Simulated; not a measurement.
# Phonons of GeRu3N (Ru3GeN antiperovskite)

The plan: relax GeRu3N (Ru3GeN antiperovskite), check its phonons, and, if the lattice is stable, compute its Eliashberg function and ρ(T).

Main program and level: unnamed code; DFT PBE, scalar-relativistic, plane waves, PAW.

The structure was built from a prototype and need not be the compound's stable phase.

## Step 1: Set-up

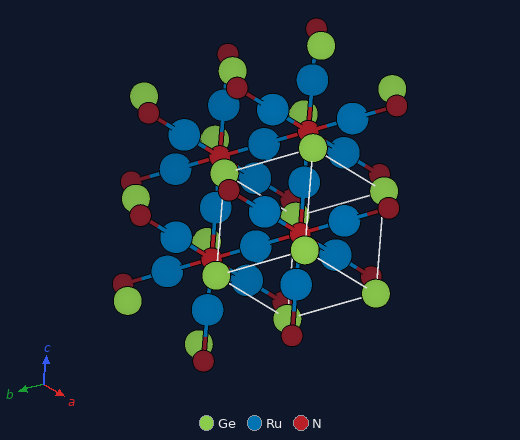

The starting structure, seen from a free direction (germanium green, ruthenium blue, nitrogen red). 1×2×2 cells are drawn. Some periodic images of atoms are drawn too.

## Step 2: Relaxation

Lattice constant and positions set the bands and the force constants, so the cell is relaxed first.

input.yaml reads:

```yaml
crystal:
  lattice:
    - [4.06359, 0.0, 0.0]
    - [0.0, 4.06359, 0.0]
    - [0.0, 0.0, 4.06359]
  atoms:
    - { symbol: Ge, position: [0.0, 0.0, 0.0] }
    - { symbol: Ru, position: [0.5, 0.5, 0.0] }
    - { symbol: Ru, position: [0.5, 0.0, 0.5] }
    - { symbol: Ru, position: [0.0, 0.5, 0.5] }
    - { symbol: "N", position: [0.5, 0.5, 0.5] }
kpoints:
  mp_grid: { grid: [6, 6, 6] }
hamiltonian:
  xc: pbe
scf:
  occupations: { method: gaussian, width: 0.1 }
output:
  forces: true
  stress: true
  eigenvalues: true
relax:
  adjacent_minimum: "off"
  f_tol: 0.005
  max_steps: 80
  cell: { stress_tol: 0.05 }
```

Launch:

```
$ dft run input.yaml --threads 4 --pin off --max-ram 16384MiB --backend cpu --events-out ev --progress --plain --runs-dir out
```

Numbers of over 12 decimals in the logs are rounded to 6 here.

The log of the run:

```text
Engine: dft, aarch64-unknown-linux-gnu
Pseudopotentials: kind: paw
Pseudopotential: Ge, paw, valence charge 14, recommended cutoff 420 eV (normal), Ge.paw
Pseudopotential: Ru, paw, valence charge 16, recommended cutoff 420 eV (normal), Ru.paw
Pseudopotential: N, paw, valence charge 5, recommended cutoff 420 eV (normal), N.paw
Functional definition: PBE
  parameter kappa = 0.804
  parameter beta = 0.066725
  exchange = pbe_x(kappa = kappa, mu = beta*pi^2/3)
  correlation = pbe_c(beta = beta)
Crystal: 5 atoms, lattice volume = 67.101 Å³
Basis set: ecut = 420 eV, 1357 PW (Γ), exchange–correlation on 60×60×60 points (8 copies of the dense FFT grid, shifted against one another)
Bands: 41, of which v1, the nominal top of the filled ones, is band 34 counted from 1 (33 counted from 0)
Symmetry: 48 space group operations
Space group: Pm-3m (ITA 221), of the structure as read, at distance tolerance 4.1e-5 Å
k-points: 20 of 216
Non-local potential: Ge, projectors of the file, l = 0: 2, l = 1: 2, l = 2: 3, l = 3: 1
Non-local potential: Ru, projectors of the file, l = 0: 3, l = 1: 2, l = 2: 2, l = 3: 1
Non-local potential: N, projectors of the file, l = 0: 2, l = 1: 2, l = 2: 1
PAW form: soft (Blöchl's): semilocal exchange-correlation on the pseudo side does not see the compensation charge
PAW one-centre angular grid: Ge, 590 points (default); XC on 64 Gauss nodes
PAW one-centre angular grid: Ru, 590 points (default); XC on 64 Gauss nodes
PAW one-centre angular grid: N, 110 points (default); XC on 64 Gauss nodes
Initial density: superposition of atomic densities (neutral atoms: chi_scale 0, normalization atom), corrected by the library's trained network
Initial wavefunctions: pseudopotential atomic-orbital guess
Functional: x = pbe(κ = 0.804, μ = 0.219515), c = pbe(β = 0.066725)
SCF iter   1: F=—  HF=-22313.809747 eV  |F-HF|=—  |Δ(HF+E_count)|=         —  Δρ=8.52e-3  dr2=1.42e-2  ethr=1.77e-3  ⟨swp⟩=5.3  Hψ=2804  notcnv=0
preconditioner: auto → Kerker (q_TF=auto, 2.728 Å⁻¹)  [metal: Δε(μ)=0.079 eV  Ē_g=11.803 eV  σ=0.100 eV  W_gap=0.41  n_scr=26 (ndim 8)  ℏωp=29.7 eV  f_vac=0.000  D(μ)=3.51/eV (n_scr^D=26)]
SCF iter   2: F=—  HF=-22313.811706 eV  |F-HF|=—  |Δ(HF+E_count)|=   1.96e-3  Δρ=4.51e-3  dr2=3.81e-3  ethr=2.12e-5  ⟨swp⟩=2.0  Hψ=1185  notcnv=0
SCF iter   3: F=—  HF=-22313.812376 eV  |F-HF|=—  |Δ(HF+E_count)|=   6.70e-4  Δρ=5.21e-4  dr2=8.58e-5  ethr=5.69e-6  ⟨swp⟩=2.6  Hψ=1363  notcnv=0
SCF iter   4: F=—  HF=-22313.812431 eV  |F-HF|=—  |Δ(HF+E_count)|=   5.50e-5  Δρ=1.70e-4  dr2=1.47e-5  ethr=1.28e-7  ⟨swp⟩=2.0  Hψ=1193  notcnv=0
SCF iter   5: F=—  HF=-22313.812427 eV  |F-HF|=—  |Δ(HF+E_count)|=   3.73e-6  Δρ=6.46e-5  dr2=2.61e-6  ethr=2.19e-8  ⟨swp⟩=2.0  Hψ=1041  notcnv=0
SCF iter   6: F=—  HF=-22313.812427 eV  |F-HF|=—  |Δ(HF+E_count)|=   1.96e-7  Δρ=1.53e-5  dr2=2.65e-7  ethr=3.90e-9  ⟨swp⟩=2.0  Hψ=968  notcnv=0
SCF iter   7: F=-22313.812427 eV  HF=-22313.812427 eV  |F-HF|=3.64e-12  |Δ(HF+E_count)|=   4.33e-8  Δρ=3.69e-6  dr2=4.41e-9  ethr=1.49e-10  ⟨swp⟩=7.1  Hψ=2861  notcnv=0
SCF 1 converged in 7 iterations: F = -22313.812427 eV  dr2 = 4.41e-9
  greatest PAW one-centre occupation: 0.998 electrons in one spin orbital (limit 2), on the Ge atom at site 0 (counted from 0), in its partial waves of l = 2
relax step   1: F+E_penalty+E_count = -22313.81242703 eV  Δ(F+E_penalty+E_count) = +0.000e0 eV  max|allowed force component| = 3.261e-28 eV/Å  Δτ_max = 0.0000 Å  P = -7.590 GPa  Ω = 67.101 Å³  (7 SCF iters, dr2 threshold 1.00e-7 eV, accepted)
Crystal: 5 atoms, lattice volume = 64.228 Å³
Basis set: ecut = 420 eV, 1237 PW (Γ), exchange–correlation on 60×60×60 points (8 copies of the dense FFT grid, shifted against one another)
Initial density: handed on by an earlier stage of this run
Initial wavefunctions: those handed on with the density
iter 1 solved again at ethr=4.77e-5 eV; its pass at ethr=3.10e-3 eV (dr2=3.20e-2 eV) is discarded
SCF iter   1: F=—  HF=-22313.872298 eV  |F-HF|=—  |Δ(HF+E_count)|=         —  Δρ=6.88e-3  dr2=3.22e-2  ethr=4.77e-5  ⟨swp⟩=1.2  Hψ=3371  notcnv=0
preconditioner: auto → Kerker (q_TF=auto, 2.748 Å⁻¹)  [metal: Δε(μ)=0.063 eV  Ē_g=12.137 eV  σ=0.100 eV  W_gap=0.33  n_scr=26 (ndim 8)  ℏωp=30.4 eV  f_vac=0.000  D(μ)=3.95/eV (n_scr^D=32)]
SCF iter   2: F=—  HF=-22313.867077 eV  |F-HF|=—  |Δ(HF+E_count)|=   5.22e-3  Δρ=3.36e-3  dr2=8.08e-3  ethr=4.77e-5  ⟨swp⟩=1.4  Hψ=846  notcnv=0
SCF iter   3: F=—  HF=-22313.865516 eV  |F-HF|=—  |Δ(HF+E_count)|=   1.56e-3  Δρ=5.14e-4  dr2=1.21e-4  ethr=1.21e-5  ⟨swp⟩=2.0  Hψ=1055  notcnv=0
SCF iter   4: F=—  HF=-22313.865492 eV  |F-HF|=—  |Δ(HF+E_count)|=   2.46e-5  Δρ=1.24e-4  dr2=5.41e-6  ethr=1.81e-7  ⟨swp⟩=2.0  Hψ=1466  notcnv=0
SCF iter   5: F=—  HF=-22313.865483 eV  |F-HF|=—  |Δ(HF+E_count)|=   8.64e-6  Δρ=5.53e-5  dr2=2.06e-6  ethr=8.07e-9  ⟨swp⟩=2.0  Hψ=1191  notcnv=0
SCF iter   6: F=-22313.865483 eV  HF=-22313.865483 eV  |F-HF|=2.37e-7  |Δ(HF+E_count)|=   1.64e-7  Δρ=1.84e-5  dr2=3.77e-7  ethr=7.46e-10  ⟨swp⟩=2.9  Hψ=3013  notcnv=0
SCF 2 converged in 6 iterations: F = -22313.865483 eV  dr2 = 3.77e-7
relax step   2: F+E_penalty+E_count = -22313.86548267 eV  Δ(F+E_penalty+E_count) = -5.306e-2 eV  max|allowed force component| = 1.052e-29 eV/Å  Δτ_max = 0.0000 Å  P = +2.535 GPa  Ω = 64.228 Å³  energy of the carried Pulay correction = +3.813e-3 eV  (6 SCF iters, dr2 threshold 5.00e-7 eV, accepted)
Crystal: 5 atoms, lattice volume = 64.924 Å³
Basis set: ecut = 420 eV, 1309 PW (Γ), exchange–correlation on 60×60×60 points (8 copies of the dense FFT grid, shifted against one another)
iter 1 solved again at ethr=3.07e-6 eV; its pass at ethr=3.10e-3 eV (dr2=2.06e-3 eV) is discarded
SCF iter   1: F=—  HF=-22313.870066 eV  |F-HF|=—  |Δ(HF+E_count)|=         —  Δρ=1.75e-3  dr2=2.11e-3  ethr=3.07e-6  ⟨swp⟩=2.1  Hψ=3419  notcnv=0
preconditioner: auto → Kerker (q_TF=auto, 2.743 Å⁻¹)  [metal: Δε(μ)=0.050 eV  Ē_g=12.040 eV  σ=0.100 eV  W_gap=0.27  n_scr=26 (ndim 8)  ℏωp=30.2 eV  f_vac=0.000  D(μ)=3.82/eV (n_scr^D=32)]
SCF iter   2: F=—  HF=-22313.869734 eV  |F-HF|=—  |Δ(HF+E_count)|=   3.31e-4  Δρ=8.60e-4  dr2=5.37e-4  ethr=3.07e-6  ⟨swp⟩=1.6  Hψ=852  notcnv=0
SCF iter   3: F=—  HF=-22313.869633 eV  |F-HF|=—  |Δ(HF+E_count)|=   1.01e-4  Δρ=1.27e-4  dr2=6.62e-6  ethr=8.01e-7  ⟨swp⟩=2.0  Hψ=1046  notcnv=0
SCF iter   4: F=—  HF=-22313.869631 eV  |F-HF|=—  |Δ(HF+E_count)|=   2.25e-6  Δρ=2.82e-5  dr2=3.76e-7  ethr=9.89e-9  ⟨swp⟩=2.0  Hψ=1287  notcnv=0
iter 5 did not close the SCF: its close was put off for the readings that it lacked (scf_convergence_deferred on its scf_iter line)
SCF iter   5: F=-22313.869630 eV  HF=-22313.869630 eV  |F-HF|=9.29e-8  |Δ(HF+E_count)|=   5.84e-7  Δρ=1.31e-5  dr2=1.42e-7  ethr=5.62e-10  ⟨swp⟩=2.0  Hψ=1160  notcnv=0
SCF iter   6: F=-22313.869630 eV  HF=-22313.869630 eV  |F-HF|=7.46e-9  |Δ(HF+E_count)|=   1.24e-8  Δρ=3.56e-6  dr2=1.24e-8  ethr=2.12e-10  ⟨swp⟩=2.4  Hψ=2659  notcnv=0
SCF 3 converged in 6 iterations: F = -22313.869630 eV  dr2 = 1.24e-8
relax step   3: F+E_penalty+E_count = -22313.86963009 eV  Δ(F+E_penalty+E_count) = -4.147e-3 eV  max|allowed force component| = 2.130e-29 eV/Å  Δτ_max = 0.0000 Å  P = -0.164 GPa  Ω = 64.924 Å³  energy of the carried Pulay correction = +2.874e-3 eV  (6 SCF iters, dr2 threshold 5.00e-7 eV, accepted)
[...]
relax step   4: F+E_penalty+E_count = -22313.86970989 eV  Δ(F+E_penalty+E_count) = -7.980e-5 eV  max|allowed force component| = 5.301e-29 eV/Å  Δτ_max = 0.0000 Å  P = -0.003 GPa  Ω = 64.882 Å³  energy of the carried Pulay correction = +2.932e-3 eV  (6 SCF iters, dr2 threshold 6.75e-8 eV, accepted)
Basis set: ecut = 420 eV, 1309 PW (Γ), exchange–correlation on 54×54×54 points (8 copies of the dense FFT grid, shifted against one another)
Initial wavefunctions: pseudopotential atomic-orbital guess (no wavefunctions were taken with the density)
iter 1 solved again at ethr=1.23e-7 eV; its pass at ethr=3.10e-3 eV (dr2=8.26e-5 eV) is discarded
SCF iter   1: F=—  HF=-22313.867393 eV  |F-HF|=—  |Δ(HF+E_count)|=         —  Δρ=1.36e-4  dr2=1.87e-6  ethr=1.23e-7  ⟨swp⟩=3.0  Hψ=4892  notcnv=0
preconditioner: auto → Kerker (q_TF=auto, 2.743 Å⁻¹)  [metal: Δε(μ)=0.054 eV  Ē_g=12.049 eV  σ=0.100 eV  W_gap=0.28  n_scr=26 (ndim 8)  ℏωp=30.2 eV  f_vac=0.000  D(μ)=3.84/eV (n_scr^D=32)]
SCF iter   2: F=—  HF=-22313.867008 eV  |F-HF|=—  |Δ(HF+E_count)|=   3.85e-4  Δρ=7.14e-5  dr2=5.10e-7  ethr=2.79e-9  ⟨swp⟩=2.0  Hψ=1435  notcnv=0
SCF iter   3: F=—  HF=-22313.867008 eV  |F-HF|=—  |Δ(HF+E_count)|=   5.14e-7  Δρ=1.14e-5  dr2=3.19e-8  ethr=7.61e-10  ⟨swp⟩=2.5  Hψ=1427  notcnv=0
SCF iter   4: F=—  HF=-22313.867008 eV  |F-HF|=—  |Δ(HF+E_count)|=  5.75e-10  Δρ=5.14e-6  dr2=1.09e-8  ethr=4.76e-11  ⟨swp⟩=2.0  Hψ=943  notcnv=0
SCF iter   5: F=—  HF=-22313.867008 eV  |F-HF|=—  |Δ(HF+E_count)|=  4.18e-10  Δρ=9.85e-7  dr2=2.07e-10  ethr=1.63e-11  ⟨swp⟩=2.0  Hψ=1129  notcnv=0
SCF iter   6: F=-22313.867008 eV  HF=-22313.867008 eV  |F-HF|=1.46e-11  |Δ(HF+E_count)|=  2.36e-10  Δρ=3.08e-7  dr2=3.21e-11  ethr=1.00e-12  ⟨swp⟩=4.2  Hψ=2746  notcnv=0
SCF 5 converged in 6 iterations: F = -22313.867008 eV  dr2 = 3.21e-11
relax step   5: F+E_penalty+E_count = -22313.86700824 eV  Δ(F+E_penalty+E_count) = +2.702e-3 eV  max|allowed force component| = 2.261e-28 eV/Å  Δτ_max = 0.0000 Å  P = -0.035 GPa  Ω = 64.882 Å³  stress off target by 3.54e-2 GPa  SCF on the basis re-selected at this cell (its energy is not comparable with the rows above)  (6 SCF iters)
basis re-selected at this cell: Δ(F+E_penalty+E_count) = +2.702e-3 eV, ΔP = -0.032 GPa vs the last step (what re-selecting the basis moved, of the pressure what is left beyond the Pulay correction that the steps carried, after the strain that the cell walked since its last selection, with what the two solves' SCF thresholds leave and, on support functions, any second-order correction that the steps lacked; it is no measure of the basis error at this ecutwfc). The dense FFT grid was sized anew with the basis: this SCF ran on 27×27×27 points, the steps before it on 30×30×30, so part of this shift can come from that change (see relax.cell in the input reference). [rest of the remark cut]
SCF converged after 6 iterations
Free energy (F): -22313.867008 eV
Harris-Foulkes:  -22313.867008 eV  (|F-HF|=1.46e-11)
Internal energy: -22313.847813 eV  (E = F + TS)
E sigma→0 (E₀):  -22313.857410 eV
Entropy (-TS):   -0.019196 eV (-3.839 meV/atom)
Fermi energy:    19.594184 eV
--- Per-component energies (eV) ---
  E_band       = -316.671405
  E_kinetic    = 1791.697266
  E_local      = -6350.152057  (includes V_loc(G=0)·N_el)
  E_nonlocal   = 1501.794934
  E_hartree    = 2300.073504
  E_xc         = -706.088372
  E_vxc        = -857.312236  (∫ρ·V_xc dr)
  E_paw        = -12533.669909  (= ΣΔE_a)
  E_vpaw       = -1002.846130  (= ΣTr[D̂ρ^β])
  E_aug_tail   = -0.000211  (compensation charges beyond the density's cutoff)
  E_ewald      = -8317.502967
  E_smearing   = -0.019196  (= −TS)
  E_closure    = -0.000000  (closes the sum)
  Σ components = -22313.867008   (vs F -22313.867008, Δ=0.00e0)
--- Forces (eV/Å), atoms counted from 1 ---
  atom   1  Ge     0.00000000    -0.00000000     0.00000000
  atom   2  Ru    -0.00000000    -0.00000000     0.00000000
  atom   3  Ru     0.00000000     0.00000000     0.00000000
  atom   4  Ru     0.00000000     0.00000000    -0.00000000
  atom   5  N      0.00000000     0.00000000     0.00000000
  max |Σ_I F_I| component: 2.16e-28 eV/Å
--- Stress (GPa, compression-positive) ---
       -0.035372       0.000000      -0.000000
        0.000000      -0.035372       0.000000
       -0.000000       0.000000      -0.035372
  P = ⅓ Tr σ = -0.0354 GPa (-0.354 kbar)
--- Band table (eV; the first three rows and the last of 20) ---
  k-point 0: bands = [... 30 lower, 18.4734, 18.4734, 19.3066, 19.3066, 19.3066, 20.4565, 20.4565, 20.4565, ... 3 higher]
  k-point 1: bands = [... 30 lower, 18.0739, 18.4785, 19.8367, 19.8977, 19.8977, 20.2063, 20.4573, 20.6390, ... 3 higher]
  k-point 2: bands = [... 30 lower, 17.8236, 18.4546, 19.4996, 19.6635, 19.6635, 20.4588, 20.4650, 22.0544, ... 3 higher]
  k-point 19: bands = [... 30 lower, 16.7845, 18.8938, 18.8938, 19.8238, 20.2428, 20.2428, 20.2428, 22.6281, ... 3 higher]
--- Relaxed structure (4 steps of the walk, 4 accepted, 1 SCFs on fresh bases) ---
  F+E_penalty+E_count = -22313.86700824 eV   max|allowed force component| = 2.261e-28 eV/Å   (the final SCF, on the basis selected at the relaxed cell)
  cell:  # Å, volume = 64.8815 Å³
    - [4.018281, 0, 0]
    - [0, 4.018281, 0.0]
    - [0, 0.0, 4.018281]
  atoms:
    - { symbol: Ge, position: [0, 0, 0] }
    - { symbol: Ru, position: [0.500000, 0.500000, 0] }
    - { symbol: Ru, position: [0.500000, 0, 0.500000] }
    - { symbol: Ru, position: [0, 0.500000, 0.500000] }
    - { symbol: N, position: [0.500000, 0.500000, 0.500000] }
```

The job ended after 9.5 s (4 threads of Arm Neoverse V1, shared host; peak memory 0.42 GiB).

This run has no spin polarisation although its electron count is odd.

Relaxation path:

```csv
step,energy less that of the first step (eV),largest force component (eV/Å),pressure (GPa),volume (Å³)
1,0.0000,0.0000,-7.59,67.10
2,-0.0531,0.0000,2.53,64.23
3,-0.0572,0.0000,-0.16,64.92
4,-0.0573,0.0000,0.00,64.88
5*,-0.0546,0.0000,-0.04,64.88
```

Relaxation steps marked * repeat the geometry before them on a plane-wave basis chosen anew for their cell, so energy and pressure can jump there.

Forces are held to the 48 operations that the run works with; a distortion that breaks them can't arise in this run.

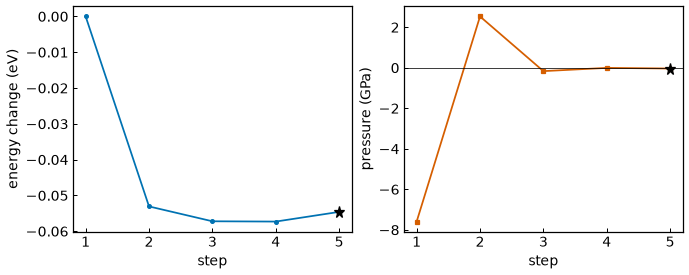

Energy and pressure along the relaxation. Stars mark steps on a basis chosen anew.

```csv
"conventional cell, symmetrised",before,after,change
a (Å),4.064,4.018,-1.1 %
b (Å),4.064,4.018,-1.1 %
c (Å),4.064,4.018,-1.1 %
volume (Å³/atom),13.42,12.98,-3.3 %
```

The relaxed structure:

```cif
data_structure
_symmetry_space_group_name_H-M 'P 1'
_symmetry_Int_Tables_number 1
_cell_length_a 4.0183
_cell_length_b 4.0183
_cell_length_c 4.0183
_cell_angle_alpha 90.000
_cell_angle_beta 90.000
_cell_angle_gamma 90.000
_cell_volume 64.88
loop_
_atom_site_label
_atom_site_type_symbol
_atom_site_fract_x
_atom_site_fract_y
_atom_site_fract_z
_atom_site_occupancy
Ge1 Ge 0.00000 0.00000 0.00000 1
Ru2 Ru 0.50000 0.50000 0.00000 1
Ru3 Ru 0.50000 0.00000 0.50000 1
Ru4 Ru 0.00000 0.50000 0.50000 1
N5 N 0.50000 0.50000 0.50000 1
```

This step gave:

```
pressure          : -0.03537 GPa
volume per atom   : 12.98 Å³
metallic on mesh  : yes
gap on the k-mesh : 0 eV
```

The largest force is now zero by symmetry and the largest stress component 0.035 GPa, small enough for phonons.

[end of part 1 of 2]

[Logs are printed without paths, hosts, clocks, repeated set-up lines and the standing remarks that a program may print on its own settings, such as how far it seeks lower states.]

[Hosts, paths, dates, database ids (printed as entryN), source tags and the programs' standing remarks are cut or masked in the printed files.]
